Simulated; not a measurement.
# SiH₃Br: an energy map over angle Br2–Si1–H4 and angle H3–Si1–H4

How does the energy of BrH₃Si, SMILES [SiH3]Br change over two coordinates at once? A grid of runs gives the map.

Computed with an electronic-structure code. Level: RKS PBE0-D4/def2-TZVP.

**1. The system as given**

SMILES `[SiH3]Br`, 5 atoms, charge 0, spin multiplicity 1.

Atoms are counted from 1 here; the program's logs count them from 0.

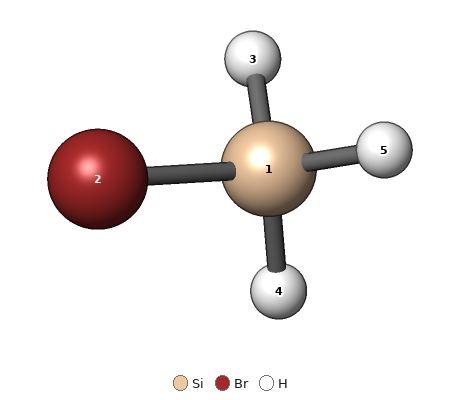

The starting geometry (silicon light orange, bromine red, hydrogen white); atoms are numbered from 1 in the order of the file.

Coordinates:

```csv
atom,x (Å),y (Å),z (Å)
Si1,-0.1080,0.0174,-0.0298
Br2,2.0215,-0.5610,0.3581
H3,-0.9609,-0.4948,1.0942
H4,-0.5393,-0.5937,-1.3310
H5,-0.1913,1.5139,-0.1050
```

This geometry comes from a loose relaxation at PBE in a small basis, which is not shown.

**2. The minimum at this level**

input.yaml

```yaml
crystal:
  periodic: [false, false, false]
  atoms:
    - { symbol: Si, position_ang: [-0.108001, 0.017428, -0.029821] }
    - { symbol: Br, position_ang: [2.021488, -0.561013, 0.358132] }
    - { symbol: H, position_ang: [-0.96091, -0.494798, 1.094174] }
    - { symbol: H, position_ang: [-0.539312, -0.593697, -1.330964] }
    - { symbol: H, position_ang: [-0.191345, 1.51386, -0.10501] }
basis:
  gaussian: { orbitals: def2-TZVP }
hamiltonian:
  xc: pbe0
  dispersion: d4
output:
  forces: true
relax:
  f_tol: 0.003
  max_steps: 120
```

Command:

```sh
$ dft run input.yaml --threads 1 --pin off --max-ram 2560MiB --backend cpu --events-out ev --progress --plain --runs-dir out
```

Output:

```text
Warning: RAYON_NUM_THREADS=1 ignored (pool sized by the plan → 1); use --threads N
The last accepted step is kept in <dir> (removed where the run ends without a failure and the disk answers)
Engine: dft, aarch64-unknown-linux-gnu
Functional definition: PBE0
  parameter a = 0.25
  parameter kappa = 0.804
  parameter beta = 0.06672455060314922
  exchange = (1 - a)*pbe_x(kappa = kappa, mu = beta*pi^2/3) + a*exact_x
  correlation = pbe_c(beta = beta)
813 factors; their error is unknown
mean field evaluation 1: about -77961.8682 eV, gradient 9.0e0 eV
mean field evaluation 2: about -77962.0551 eV, gradient 3.3e0 eV
mean field evaluation 4: about -77962.0881 eV, gradient 2.4e-1 eV
mean field evaluation 8: about -77962.0867 eV, gradient 8.7e-3 eV
mean field evaluation 16: about -77962.5553 eV, gradient 8.1e-5 eV
mean field -77962.55525851 eV, -2865.0710608324 hartree, gradient 8.1e-5 eV, S^2 0.000000; 0 other end points of the search recorded, 0 dependent functions left out
the calculation of the forces begins
reference -77962.55528487 eV, -2865.0710618012 hartree; 26, 26 occupied and 77, 77 virtual orbitals, 813 factors
relax step   1: F+E_penalty+E_count = -77962.62181042 eV  Δ(F+E_penalty+E_count) = +0.000e0 eV  max|allowed force component| = 3.567e-1 eV/Å  Δτ_max = 0.0000 Å  (24 SCF iters, accepted)
these checks for a lower state are left out or cut short: starts, cluster_reference, orbital_swaps, neighbouring_geometries, increment
813 factors; their error is unknown
mean field -77962.56927576 eV, -2865.0715759567 hartree, gradient 2.4e-5 eV, S^2 0.000000; 0 other end points of the search recorded, 0 dependent functions left out
the calculation of the forces begins
reference -77962.56930205 eV, -2865.0715769227 hartree; 26, 26 occupied and 77, 77 virtual orbitals, 813 factors
relax step   2: F+E_penalty+E_count = -77962.63600178 eV  Δ(F+E_penalty+E_count) = -1.419e-2 eV  max|allowed force component| = 8.707e-2 eV/Å  Δτ_max = 0.0290 Å  (27 SCF iters, accepted)
these checks for a lower state are left out or cut short: starts, cluster_reference, orbital_swaps, neighbouring_geometries, increment
813 factors; their error is unknown
mean field -77962.57020147 eV, -2865.0716099761 hartree, gradient 2.4e-5 eV, S^2 0.000000; 0 other end points of the search recorded, 0 dependent functions left out
the calculation of the forces begins
reference -77962.57022772 eV, -2865.0716109406 hartree; 26, 26 occupied and 77, 77 virtual orbitals, 813 factors
relax step   3: F+E_penalty+E_count = -77962.63690279 eV  Δ(F+E_penalty+E_count) = -9.010e-4 eV  max|allowed force component| = 1.891e-2 eV/Å  Δτ_max = 0.0102 Å  (28 SCF iters, accepted)
these checks for a lower state are left out or cut short: starts, cluster_reference, orbital_swaps, neighbouring_geometries, increment
813 factors; their error is unknown
mean field evaluation 32: about -77962.1028 eV, gradient 1.7e-4 eV
mean field -77962.57027490 eV, -2865.0716126743 hartree, gradient 2.4e-5 eV, S^2 0.000000; 0 other end points of the search recorded, 0 dependent functions left out
the calculation of the forces begins
reference -77962.57030116 eV, -2865.0716136393 hartree; 26, 26 occupied and 77, 77 virtual orbitals, 813 factors
relax step   4: F+E_penalty+E_count = -77962.63697862 eV  Δ(F+E_penalty+E_count) = -7.583e-5 eV  max|allowed force component| = 1.738e-2 eV/Å  Δτ_max = 0.0029 Å  (28 SCF iters, accepted)
these checks for a lower state are left out or cut short: starts, cluster_reference, orbital_swaps, neighbouring_geometries, increment
813 factors; their error is unknown
mean field -77962.57027941 eV, -2865.0716128402 hartree, gradient 2.4e-5 eV, S^2 0.000000; 0 other end points of the search recorded, 0 dependent functions left out
the calculation of the forces begins
reference -77962.57030567 eV, -2865.0716138051 hartree; 26, 26 occupied and 77, 77 virtual orbitals, 813 factors
relax step   5: F+E_penalty+E_count = -77962.63698685 eV  Δ(F+E_penalty+E_count) = -8.229e-6 eV  max|allowed force component| = 7.512e-5 eV/Å  Δτ_max = 0.0006 Å  (28 SCF iters, accepted)
813 factors; their error is unknown
mean field evaluation 64: about -77962.5703 eV, gradient 1.2e-3 eV
mean field -77962.57027941 eV, -2865.0716128402 hartree, gradient 2.4e-5 eV, S^2 0.000000; 1 other end points of the search recorded, 0 dependent functions left out
the calculation of the forces begins
reference -77962.57030567 eV, -2865.0716138051 hartree; 26, 26 occupied and 77, 77 virtual orbitals, 813 factors
Total energy: -77962.63701311 eV, -2865.0740652584 hartree
Atom 0 at    -0.110943     0.018625    -0.031186 Å, force    -0.000058     0.000011    -0.000002 eV/Å
Atom 1 at     1.997694    -0.555204     0.355558 Å, force    -0.000054     0.000025    -0.000026 eV/Å
Atom 2 at    -0.945215    -0.490175     1.081071 Å, force     0.000036     0.000024    -0.000053 eV/Å
Atom 3 at    -0.532082    -0.586858    -1.314946 Å, force     0.000045     0.000015     0.000067 eV/Å
Atom 4 at    -0.187534     1.495392    -0.103987 Å, force     0.000031    -0.000075     0.000014 eV/Å
Dipole moment:    -0.256794     0.069882    -0.047098 e Å
```

It took 29 s on 1 thread of Arm Neoverse N1, shared host; peak memory 0.18 GiB.

Step by step:

| step | energy from step 1 (eV) | largest force component (eV/Å) |
| --- | --- | --- |
| 1 | 0.0000 | 0.3567 |
| 2 | -0.0142 | 0.0871 |
| 3 | -0.0151 | 0.0189 |
| 4 | -0.0152 | 0.0174 |
| 5 | -0.0152 | 0.0001 |

Distances of close pairs at the start and the end, largest changes first:

```csv
bond,before (Å),after (Å),change (Å)
Si1–Br2,2.240,2.219,-0.021
Si1–H3,1.501,1.481,-0.021
Si1–H4,1.501,1.481,-0.020
Si1–H5,1.501,1.481,-0.020
```

**3. Setting up the map**

- angle Br2–Si1–H4: 15 values from 63.4 to 153.4 °
- angle H3–Si1–H4: 15 values from 85.5 to 135.5 °

Nothing else is relaxed (all other coordinates rigid). Energies count from the relaxed molecule at the same level.

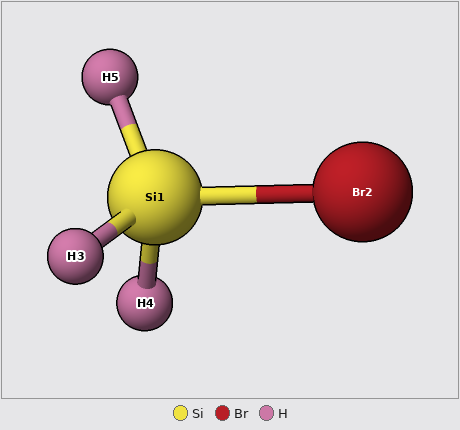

The geometry at angle Br2–Si1–H4 = 102.0°, angle H3–Si1–H4 = 96.2°.

Of the runs on the grid, 3 are shown in the steps below; the others differ only in the two coordinates.

**4. The run at angle Br2–Si1–H4 = 108.4°, angle H3–Si1–H4 = 110.5°**

input.yaml

```yaml
crystal:
  periodic: [false, false, false]
  atoms:
    - { symbol: Si, position_ang: [-0.110943, 0.018625, -0.031186] }
    - { symbol: Br, position_ang: [1.997693, -0.555179, 0.3556] }
    - { symbol: H, position_ang: [-0.945511, -0.490501, 1.0807] }
    - { symbol: H, position_ang: [-0.532082, -0.586858, -1.314946] }
    - { symbol: H, position_ang: [-0.187534, 1.495392, -0.103987] }
basis:
  gaussian: { orbitals: def2-TZVP }
hamiltonian:
  xc: pbe0
  dispersion: d4
output:
  forces: true
```

Command:

```sh
$ dft run input.yaml --threads 1 --pin off --max-ram 2560MiB --backend cpu --events-out ev --progress --plain --runs-dir out
```

Output:

```text
Warning: RAYON_NUM_THREADS=1 ignored (pool sized by the plan → 1); use --threads N
[... 7 set-up lines as earlier in the session ...]
813 factors; their error is unknown
mean field evaluation 1: about -77961.8631 eV, gradient 9.3e0 eV
mean field evaluation 2: about -77962.0552 eV, gradient 4.0e0 eV
mean field evaluation 4: about -77962.1026 eV, gradient 2.5e-1 eV
mean field evaluation 8: about -77962.1019 eV, gradient 8.5e-3 eV
mean field evaluation 16: about -77962.5703 eV, gradient 5.9e-5 eV
mean field -77962.57027937 eV, -2865.0716128386 hartree, gradient 5.9e-5 eV, S^2 0.000000; 0 other end points of the search recorded, 0 dependent functions left out
the calculation of the forces begins
reference -77962.57030562 eV, -2865.0716138035 hartree; 26, 26 occupied and 77, 77 virtual orbitals, 813 factors
Total energy: -77962.63701283 eV, -2865.0740652482 hartree
Atom 0 at    -0.110943     0.018625    -0.031186 Å, force    -0.000690    -0.000831    -0.000891 eV/Å
Atom 1 at     1.997693    -0.555179     0.355600 Å, force    -0.000310     0.000038     0.000162 eV/Å
Atom 2 at    -0.945511    -0.490501     1.080700 Å, force     0.000584     0.000647     0.000711 eV/Å
Atom 3 at    -0.532082    -0.586858    -1.314946 Å, force     0.000513     0.000300    -0.000379 eV/Å
Atom 4 at    -0.187534     1.495392    -0.103987 Å, force    -0.000098    -0.000154     0.000397 eV/Å
Dipole moment:    -0.256712     0.069936    -0.047038 e Å
```

Wall time 4.4 s (1 thread of Arm Neoverse N1, shared host); peak memory 0.17 GiB.

Energy on the map's scale: 0 kJ/mol.

**5. Point angle Br2–Si1–H4 = 102.0°, angle H3–Si1–H4 = 96.2°**

input.yaml

```yaml
crystal:
  periodic: [false, false, false]
  atoms:
    - { symbol: Si, position_ang: [-0.110943, 0.018625, -0.031186] }
    - { symbol: Br, position_ang: [1.988583, -0.6795, 0.141474] }
    - { symbol: H, position_ang: [-1.107778, -0.681409, 0.810405] }
    - { symbol: H, position_ang: [-0.532082, -0.586858, -1.314946] }
    - { symbol: H, position_ang: [-0.187534, 1.495392, -0.103987] }
basis:
  gaussian: { orbitals: def2-TZVP }
hamiltonian:
  xc: pbe0
  dispersion: d4
output:
  forces: true
```

Command:

```sh
$ dft run input.yaml --threads 1 --pin off --max-ram 2560MiB --backend cpu --events-out ev --progress --plain --runs-dir out
```

Output:

```text
Warning: RAYON_NUM_THREADS=1 ignored (pool sized by the plan → 1); use --threads N
[... 7 set-up lines as earlier in the session ...]
813 factors; their error is unknown
mean field evaluation 1: about -77961.5994 eV, gradient 1.0e1 eV
mean field evaluation 2: about -77961.8342 eV, gradient 4.8e0 eV
mean field evaluation 4: about -77961.9047 eV, gradient 3.5e-1 eV
mean field evaluation 8: about -77962.3726 eV, gradient 5.5e-2 eV
mean field -77962.37257195 eV, -2865.0643472252 hartree, gradient 4.0e-5 eV, S^2 0.000000; 0 other end points of the search recorded, 0 dependent functions left out
the calculation of the forces begins
reference -77962.37259819 eV, -2865.0643481895 hartree; 26, 26 occupied and 77, 77 virtual orbitals, 813 factors
Total energy: -77962.43920785 eV, -2865.0667960492 hartree
Atom 0 at    -0.110943     0.018625    -0.031186 Å, force    -0.341940    -0.692331    -1.015281 eV/Å
Atom 1 at     1.988583    -0.679500     0.141474 Å, force    -0.051690     0.119120     0.347974 eV/Å
Atom 2 at    -1.107778    -0.681409     0.810405 Å, force     0.295218     0.306804     0.708439 eV/Å
Atom 3 at    -0.532082    -0.586858    -1.314946 Å, force     0.076130     0.312363    -0.326916 eV/Å
Atom 4 at    -0.187534     1.495392    -0.103987 Å, force     0.022282    -0.045957     0.285784 eV/Å
Dipole moment:    -0.211797     0.131241     0.044328 e Å
```

Run time: 4.4 s. Hardware: 1 thread of Arm Neoverse N1, shared host; peak memory 0.17 GiB.

Energy on the map's scale: 19 kJ/mol.

**6. Grid point angle Br2–Si1–H4 = 127.7°, angle H3–Si1–H4 = 110.5°**

input.yaml

```yaml
crystal:
  periodic: [false, false, false]
  atoms:
    - { symbol: Si, position_ang: [-0.110943, 0.018625, -0.031186] }
    - { symbol: Br, position_ang: [1.867236, -0.143707, 0.961616] }
    - { symbol: H, position_ang: [-0.945511, -0.490501, 1.0807] }
    - { symbol: H, position_ang: [-0.532082, -0.586858, -1.314946] }
    - { symbol: H, position_ang: [-0.187534, 1.495392, -0.103987] }
basis:
  gaussian: { orbitals: def2-TZVP }
hamiltonian:
  xc: pbe0
  dispersion: d4
output:
  forces: true
```

Command:

```sh
$ dft run input.yaml --threads 1 --pin off --max-ram 2560MiB --backend cpu --events-out ev --progress --plain --runs-dir out
```

Output:

```text
Warning: RAYON_NUM_THREADS=1 ignored (pool sized by the plan → 1); use --threads N
[... 7 set-up lines as earlier in the session ...]
813 factors; their error is unknown
mean field evaluation 1: about -77961.5581 eV, gradient 1.0e1 eV
mean field evaluation 2: about -77961.7790 eV, gradient 4.5e0 eV
mean field evaluation 4: about -77961.8395 eV, gradient 3.3e-1 eV
mean field evaluation 8: about -77962.3088 eV, gradient 3.9e-1 eV
mean field evaluation 16: about -77962.3089 eV, gradient 1.6e-5 eV
mean field -77962.30886795 eV, -2865.0620061463 hartree, gradient 1.6e-5 eV, S^2 0.000000; 0 other end points of the search recorded, 0 dependent functions left out
the calculation of the forces begins
reference -77962.30889420 eV, -2865.0620071110 hartree; 26, 26 occupied and 77, 77 virtual orbitals, 813 factors
Total energy: -77962.37550651 eV, -2865.0644550682 hartree
Atom 0 at    -0.110943     0.018625    -0.031186 Å, force    -0.314998     0.701092     0.974156 eV/Å
Atom 1 at     1.867236    -0.143707     0.961616 Å, force     0.441442    -0.414921    -0.412398 eV/Å
Atom 2 at    -0.945511    -0.490501     1.080700 Å, force    -0.326272    -0.035748    -0.241878 eV/Å
Atom 3 at    -0.532082    -0.586858    -1.314946 Å, force     0.518717    -0.235754    -0.064513 eV/Å
Atom 4 at    -0.187534     1.495392    -0.103987 Å, force    -0.318889    -0.014669    -0.255367 eV/Å
Dipole moment:    -0.238591    -0.017801    -0.182453 e Å
```

Run time: 4.5 s. Hardware: 1 thread of Arm Neoverse N1, shared host; peak memory 0.17 GiB.

Energy on the map's scale: 25 kJ/mol.

**7. The map**

225 points were computed. Energies in kJ/mol, from the relaxed molecule at the same level:

| angle H3–Si1–H4 (°) ↓, angle Br2–Si1–H4 (°) → | 63.4 | 69.8 | 76.3 | 82.7 | 89.1 | 95.5 | 102.0 | 108.4 | 114.8 | 121.3 | 127.7 | 134.1 | 140.5 | 147.0 | 153.4 |
| --- | --- | --- | --- | --- | --- | --- | --- | --- | --- | --- | --- | --- | --- | --- | --- |
| 135.5 | 186 | 135 | 95 | 67 | 48 | 38 | 35 | 39 | 50 | 68 | 93 | 125 | 165 | 214 | 271 |
| 132.0 | 182 | 130 | 90 | 61 | 41 | 30 | 26 | 29 | 38 | 55 | 78 | 108 | 145 | 191 | 244 |
| 128.4 | 179 | 126 | 85 | 56 | 36 | 23 | 18 | 20 | 28 | 43 | 64 | 92 | 127 | 169 | 219 |
| 124.8 | 177 | 124 | 83 | 52 | 31 | 18 | 12 | 13 | 20 | 33 | 53 | 78 | 111 | 150 | 197 |
| 121.2 | 177 | 123 | 81 | 50 | 28 | 14 | 8 | 7 | 13 | 25 | 43 | 67 | 97 | 134 | 177 |
| 117.7 | 178 | 123 | 81 | 49 | 27 | 12 | 4 | 3 | 8 | 19 | 35 | 57 | 86 | 120 | 161 |
| 114.1 | 179 | 125 | 82 | 50 | 27 | 11 | 3 | 1 | 5 | 14 | 29 | 50 | 76 | 109 | 147 |
| 110.5 | 182 | 128 | 84 | 52 | 28 | 12 | 3 | 0 | 3 | 11 | 25 | 45 | 69 | 100 | 136 |
| 107.0 | 187 | 132 | 88 | 55 | 31 | 14 | 4 | 1 | 3 | 10 | 23 | 41 | 65 | 94 | 128 |
| 103.4 | 192 | 137 | 93 | 60 | 35 | 18 | 8 | 3 | 4 | 11 | 23 | 40 | 62 | 90 | 123 |
| 99.8 | 198 | 144 | 100 | 66 | 41 | 24 | 13 | 7 | 8 | 14 | 25 | 41 | 61 | 88 | 119 |
| 96.2 | 206 | 152 | 108 | 74 | 49 | 31 | 19 | 13 | 13 | 18 | 28 | 43 | 63 | 89 | 119 |
| 92.7 | 214 | 161 | 117 | 83 | 58 | 39 | 27 | 21 | 20 | 24 | 34 | 48 | 67 | 91 | 120 |
| 89.1 | 224 | 171 | 128 | 94 | 68 | 50 | 37 | 30 | 29 | 33 | 41 | 55 | 73 | 97 | 125 |
| 85.5 | 235 | 183 | 140 | 106 | 80 | 61 | 49 | 42 | 40 | 43 | 51 | 64 | 82 | 104 | 132 |

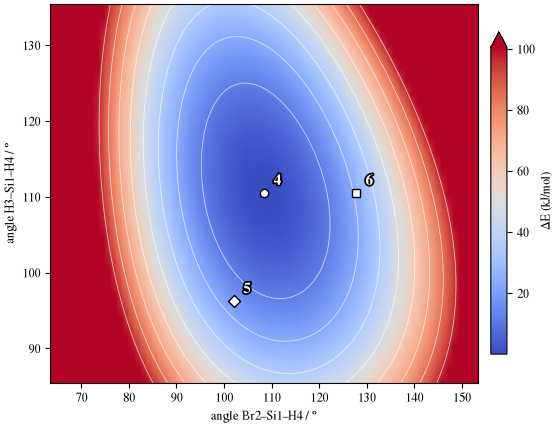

The map; numbers mark the steps of this session that print a point's run. Drawn: a smooth colour map, one colour for all values above the top of the scale.

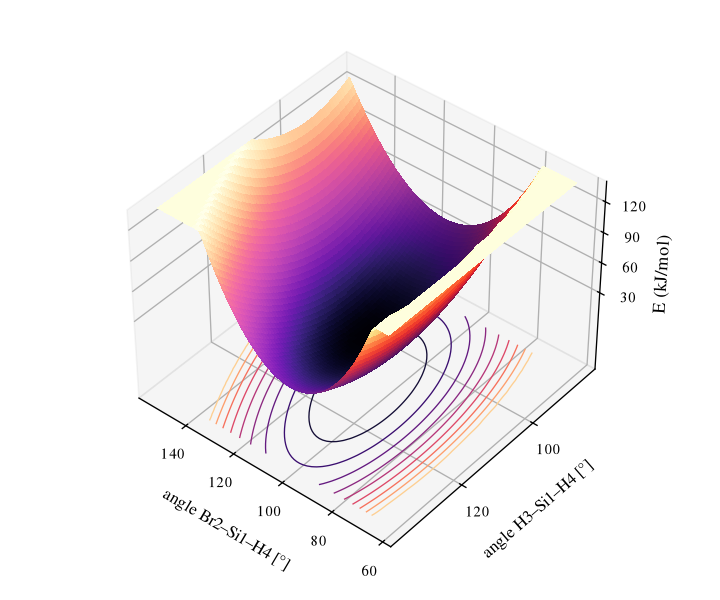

The same map in relief. Drawn: a relief with its contours projected below, the highest walls cut off. Between grid points the surface is interpolated.

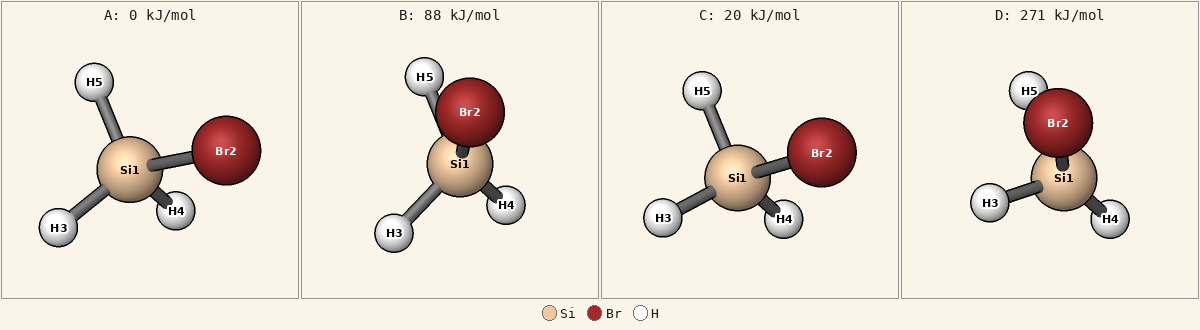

Structures on the grid, at one scale: A at angle Br2–Si1–H4 = 108.4°, angle H3–Si1–H4 = 110.5°; B at angle Br2–Si1–H4 = 147.0°, angle H3–Si1–H4 = 99.8°; C at angle Br2–Si1–H4 = 114.8°, angle H3–Si1–H4 = 124.8°; D at angle Br2–Si1–H4 = 153.4°, angle H3–Si1–H4 = 135.5°.

On the same grid, largest force on an atom (eV/Å):

```csv
"angle H3–Si1–H4 (°) ↓, angle Br2–Si1–H4 (°) →",63.4,69.8,76.3,82.7,89.1,95.5,102.0,108.4,114.8,121.3,127.7,134.1,140.5,147.0,153.4
135.5,3.20,2.56,2.01,1.58,1.24,1.08,1.32,1.58,1.85,2.10,2.34,2.54,2.71,3.35,4.17
132.0,3.21,2.53,1.98,1.54,1.18,0.90,1.10,1.38,1.66,1.95,2.21,2.45,2.66,3.05,3.79
128.4,3.23,2.51,1.94,1.49,1.12,0.84,0.87,1.16,1.46,1.78,2.07,2.34,2.58,2.79,3.43
124.8,3.25,2.48,1.90,1.44,1.07,0.77,0.64,0.93,1.26,1.59,1.91,2.21,2.48,2.72,3.10
121.2,3.26,2.45,1.86,1.39,1.01,0.70,0.46,0.70,1.05,1.40,1.75,2.07,2.37,2.64,2.87
117.7,3.27,2.45,1.82,1.34,0.95,0.64,0.38,0.47,0.84,1.22,1.58,1.93,2.26,2.55,2.81
114.1,3.28,2.46,1.79,1.38,1.01,0.62,0.30,0.23,0.62,1.02,1.41,1.78,2.13,2.45,2.73
110.5,3.27,2.47,1.91,1.59,1.22,0.83,0.42,0.00,0.42,0.84,1.24,1.63,1.99,2.33,2.64
107.0,3.27,2.48,2.09,1.78,1.43,1.04,0.63,0.23,0.28,0.67,1.08,1.48,1.86,2.22,2.54
103.4,3.25,2.48,2.27,1.98,1.64,1.26,0.85,0.46,0.38,0.55,0.93,1.34,1.73,2.11,2.45
99.8,3.23,2.59,2.43,2.17,1.84,1.47,1.07,0.68,0.50,0.66,0.81,1.20,1.60,1.99,2.35
96.2,3.20,2.69,2.58,2.34,2.03,1.67,1.28,0.89,0.69,0.78,0.92,1.09,1.49,1.88,2.25
92.7,3.16,2.76,2.69,2.48,2.19,1.84,1.46,1.08,0.90,0.91,1.05,1.19,1.38,1.78,2.15
89.1,3.12,2.80,2.77,2.60,2.33,2.00,1.63,1.26,1.11,1.05,1.19,1.32,1.45,1.69,2.07
85.5,3.06,2.80,2.82,2.68,2.44,2.14,1.78,1.42,1.33,1.28,1.35,1.48,1.60,1.73,1.99
```

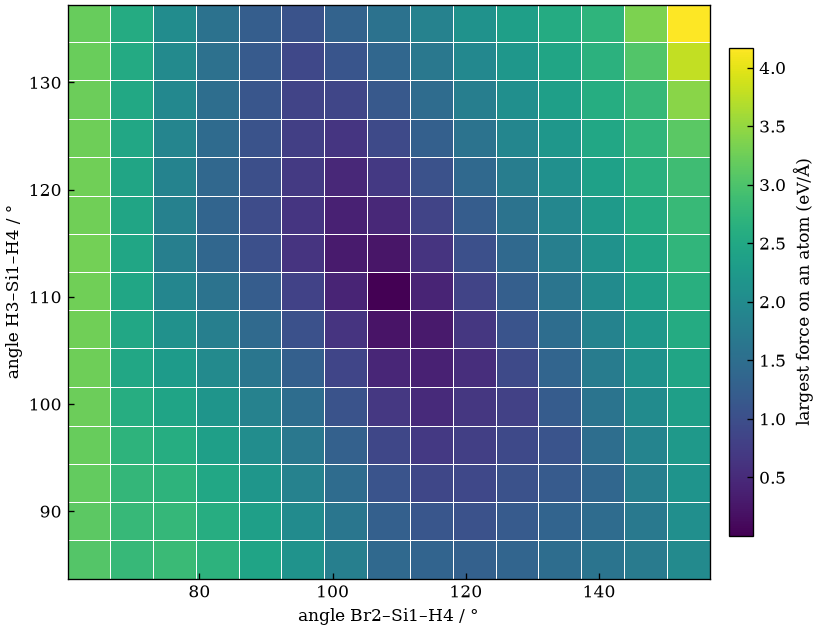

The largest force on an atom over the grid. The picture shows one coloured cell a grid point.

**8. What came out**

```
                       quantity                                                                                                                                                 value
                   lowest point                                                                                         angle Br2–Si1–H4 = 108.4°, angle H3–Si1–H4 = 110.5°, 0 kJ/mol
         highest computed point                                                                      angle Br2–Si1–H4 = 153.4°, angle H3–Si1–H4 = 135.5°, 271 kJ/mol above the lowest
largest force on an atom (eV/Å)  0.00 at angle Br2–Si1–H4 = 108.4°, angle H3–Si1–H4 = 110.5° to 4.17 at angle Br2–Si1–H4 = 153.4°, angle H3–Si1–H4 = 135.5°; 0.00 at the lowest point
        time for the whole task                                                                                                                       18 min on 1 thread, shared host
```

The lowest computed point is at angle Br2–Si1–H4 = 108.4°, angle H3–Si1–H4 = 110.5°, which is the relaxed molecule at the same level itself. No other kind of well shows on this grid. The highest computed point, angle Br2–Si1–H4 = 153.4°, angle H3–Si1–H4 = 135.5°, lies 271 kJ/mol above the lowest. Round the minimum the valley is somewhat tilted: raising angle Br2–Si1–H4 shifts the best value of angle H3–Si1–H4 downwards (coupling k₁₂/√(k₁₁k₂₂) about 0.3).
